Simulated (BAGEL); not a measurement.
# C2H4AlF (SMILES C=[CH][AlH][F]): PBE0/cc-pVDZ (density fitting with qzvpp-jkfit)

What is the energy change on altering one bond length of C2H4AlF at PBE0/cc-pVDZ (density fitting with qzvpp-jkfit)? 

The results are computed with BAGEL 1.2.2.

4 further runs of the same task are left out: 4 set aside as unsound or not needed.

**1. The structure to begin with**

C2H4AlF has 8 atoms, charge 0, and is taken as a singlet. SMILES: `C=[CH][AlH][F]`. The coordinates come from a PBE0-D4/def2-TZVP relaxation. This is one conformer, not always the lowest.

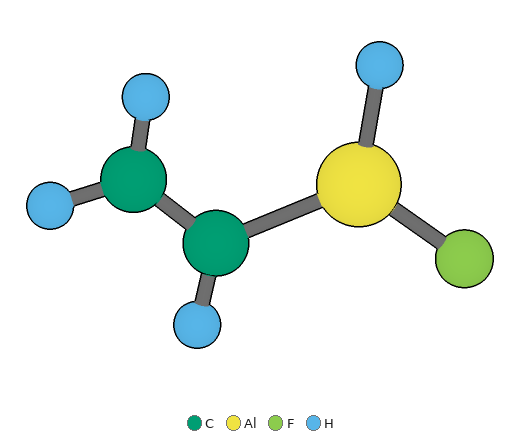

Viewed from a chosen angle; carbon teal, aluminium yellow, fluorine green, hydrogen blue.

**2. The energy at PBE0/cc-pVDZ (density fitting with qzvpp-jkfit)**

dft.json

```json
{ "bagel" : [

{
  "title" : "molecule",
  "basis" : "cc-pvdz.json",
  "df_basis" : "qzvpp-jkfit",
  "angstrom" : true,
  "geometry" : [
    { "atom" : "C", "xyz" : [       0.611900,       1.238300,      -0.082900 ] },
    { "atom" : "C", "xyz" : [      -0.207300,       0.389100,       0.543300 ] },
    { "atom" : "Al", "xyz" : [      -0.435800,      -1.365900,      -0.215900 ] },
    { "atom" : "F", "xyz" : [      -1.430800,      -2.467800,       0.507700 ] },
    { "atom" : "H", "xyz" : [       1.139800,       0.961500,      -0.994300 ] },
    { "atom" : "H", "xyz" : [       0.802500,       2.249300,       0.272800 ] },
    { "atom" : "H", "xyz" : [      -0.698800,       0.740100,       1.449200 ] },
    { "atom" : "H", "xyz" : [       0.310600,      -1.801800,      -1.535700 ] }
  ]
},

{ "title" : "ks", "xc_func" : "pbe0", "charge" : 0 },

{ "title" : "print", "file" : "orbitals.molden", "orbitals" : true }

]}
```

The basis set cc-pVDZ is read from a file made from the Basis Set Exchange's data (not shown).

The run is started by

```
BAGEL_NUM_THREADS=1 BAGEL dft.json > dft.out
```

Log:

```text
* using 1 threads per process

  ===============================================================
  ===============================================================

  *** Geometry ***

  { "atom" : "C", "xyz" : [      1.156323,      2.340048,     -0.156658 ] },
  { "atom" : "C", "xyz" : [     -0.391740,      0.735292,      1.026688 ] },
  { "atom" : "Al", "xyz" : [     -0.823543,     -2.581177,     -0.407992 ] },
  { "atom" : "F", "xyz" : [     -2.703820,     -4.663466,      0.959414 ] },
  { "atom" : "H", "xyz" : [      2.153910,      1.816972,     -1.878955 ] },
  { "atom" : "H", "xyz" : [      1.516505,      4.250561,      0.515517 ] },
  { "atom" : "H", "xyz" : [     -1.320541,      1.398586,      2.738591 ] },
  { "atom" : "H", "xyz" : [      0.586949,     -3.404909,     -2.902052 ] },

  Number of auxiliary basis functions:      427

  Since a DF basis is specified, we compute 2- and 3-index integrals:
    o Being stored without compression. Storage requirement is 0.022 GB

  Number of basis functions:       80
  Number of electrons      :       38

    * METHOD: MOLECULE                             0.15

  *** Kohn-Sham DFT ***

    * Removing 13454 points whose weight is below 1.00e-10
    * Grid points: 105794

  === Nuclear Repulsion ===
   136.2234026908

       - DIIS with orbital gradients will be used.

  === KS iteration (pbe0 / cc-pvdz.json) ===
      0       -396.26401517          0.09596140           0.24
      1       -365.61566801          0.17194110           0.24
      2       -338.51351605          0.33467383           0.23
      3       -399.90286122          0.10698070           0.24
      4       -418.63116470          0.06069633           0.24
      5       -413.11104194          0.09228536           0.24
      6       -420.42961754          0.02050485           0.24
      7       -420.51729280          0.01442032           0.24
      8       -420.60434672          0.00592030           0.23
      9       -420.61884452          0.00234165           0.23
     10       -420.62113678          0.00026458           0.24
     11       -420.62117534          0.00012353           0.24
     12       -420.62118425          0.00002869           0.24
     13       -420.62118457          0.00001640           0.23
     14       -420.62118473          0.00000381           0.23
     15       -420.62118473          0.00000353           0.24
     16       -420.62118474          0.00000035           0.24
     17       -420.62118474          0.00000007           0.23
     18       -420.62118474          0.00000004           0.24
     19       -420.62118474          0.00000001           0.24
     20       -420.62118474          0.00000000           0.24
    * SCF iteration converged.

    * Permanent dipole moment:
           (   -0.406927,    -0.731632,     0.122615) a.u.

    * METHOD: KS                                   5.35

    * METHOD: PRINT                                0.01

  ===============================================================
```

It took 5.7 s on 1 thread of Arm Neoverse V2, shared host; peak memory 0.39 GiB.

**3. The distorted shape, same level**

input.json

```json
{ "bagel" : [

{
  "title" : "molecule",
  "basis" : "cc-pvdz.json",
  "df_basis" : "qzvpp-jkfit",
  "angstrom" : true,
  "geometry" : [
    { "atom" : "C", "xyz" : [       1.005103,       0.957498,      -0.807626 ] },
    { "atom" : "C", "xyz" : [       0.185903,       0.108298,      -0.181426 ] },
    { "atom" : "Al", "xyz" : [      -0.042597,      -1.646702,      -0.940626 ] },
    { "atom" : "F", "xyz" : [      -1.037597,      -2.748602,      -0.217026 ] },
    { "atom" : "H", "xyz" : [       1.533003,       0.680698,      -1.719026 ] },
    { "atom" : "H", "xyz" : [       1.195703,       1.968498,      -0.451926 ] },
    { "atom" : "H", "xyz" : [      -0.698800,       0.740100,       1.449200 ] },
    { "atom" : "H", "xyz" : [       0.703803,      -2.082602,      -2.260426 ] }
  ]
},

{
  "title" : "ks",
  "xc_func" : "pbe0"
},

{
  "title" : "print",
  "file" : "orbitals.molden",
  "orbitals" : true
}

]}
```

The basis set cc-pVDZ is read from a file made from the Basis Set Exchange's data (not shown).

The run is started by

```
BAGEL_NUM_THREADS=1 BAGEL input.json > input.out
```

Log:

```text
* using 1 threads per process

  ===============================================================
  ===============================================================

  *** Geometry ***

  { "atom" : "C", "xyz" : [      1.899369,      1.809409,     -1.526192 ] },
  { "atom" : "C", "xyz" : [      0.351306,      0.204654,     -0.342845 ] },
  { "atom" : "Al", "xyz" : [     -0.080497,     -3.111816,     -1.777526 ] },
  { "atom" : "F", "xyz" : [     -1.960774,     -5.194105,     -0.410120 ] },
  { "atom" : "H", "xyz" : [      2.896956,      1.286333,     -3.248488 ] },
  { "atom" : "H", "xyz" : [      2.259551,      3.719922,     -0.854016 ] },
  { "atom" : "H", "xyz" : [     -1.320541,      1.398586,      2.738591 ] },
  { "atom" : "H", "xyz" : [      1.329995,     -3.935547,     -4.271586 ] },

  Number of auxiliary basis functions:      427

  Since a DF basis is specified, we compute 2- and 3-index integrals:
    o Being stored without compression. Storage requirement is 0.022 GB

  Number of basis functions:       80
  Number of electrons      :       38

    * METHOD: MOLECULE                             0.15

  *** Kohn-Sham DFT ***

    * Removing 12718 points whose weight is below 1.00e-10
    * Grid points: 106530

  === Nuclear Repulsion ===
   133.7064492250

       - DIIS with orbital gradients will be used.

  === KS iteration (pbe0 / cc-pvdz.json) ===
      0       -396.71979673          0.09626184           0.23
      1       -369.86250370          0.14820430           0.23
      2       -335.74371008          0.28227598           0.23
      3       -400.14303472          0.10242564           0.23
      4       -418.68498281          0.05332521           0.23
      5       -404.28403821          0.08436061           0.23
      6       -420.21408473          0.02326783           0.23
      7       -420.44972783          0.00835009           0.23
      8       -420.47282595          0.00571879           0.23
      9       -420.49227484          0.00193688           0.23
     10       -420.49507341          0.00084171           0.23
     11       -420.49547040          0.00020890           0.23
     12       -420.49549450          0.00010700           0.23
     13       -420.49550187          0.00001662           0.23
     14       -420.49550198          0.00000328           0.23
     15       -420.49550199          0.00000170           0.23
     16       -420.49550199          0.00000064           0.23
     17       -420.49550199          0.00000036           0.23
     18       -420.49550199          0.00000017           0.23
     19       -420.49550199          0.00000003           0.23
     20       -420.49550199          0.00000001           0.23
    * SCF iteration converged.

    * Permanent dipole moment:
           (   -0.647480,    -0.592966,     0.545593) a.u.

    * METHOD: KS                                   5.20

    * METHOD: PRINT                                0.01

  ===============================================================
```

Run time: 5.7 s. Hardware: 1 thread of Arm Neoverse V2, shared host; peak memory 0.4 GiB.

**4. Results**

Level: PBE0/cc-pVDZ (density fitting with qzvpp-jkfit).

| quantity | value |
| --- | --- |
| first shape: total energy | -420.62118 Eh |
| first shape: dipole moment | 2.15 D |
| first shape: HOMO energy | -8.30 eV |
| first shape: LUMO energy | -1.34 eV |
| first shape: HOMO–LUMO gap | 6.96 eV |
| distorted shape: total energy | -420.49550 Eh |
| distorted shape: dipole moment | 2.63 D |
| distorted shape: HOMO energy | -7.59 eV |
| distorted shape: LUMO energy | -1.94 eV |
| distorted shape: HOMO–LUMO gap | 5.65 eV |
| energy change with the C2–H7 bond stretched from 1.089 to 1.960 Å | 3.420 eV |

**Reading.** With the C2–H7 bond stretched from 1.089 to 1.960 Å the energy rises by 3.42 eV (79 kcal/mol). The first shape isn't relaxed at this level, so the change isn't measured from a minimum.
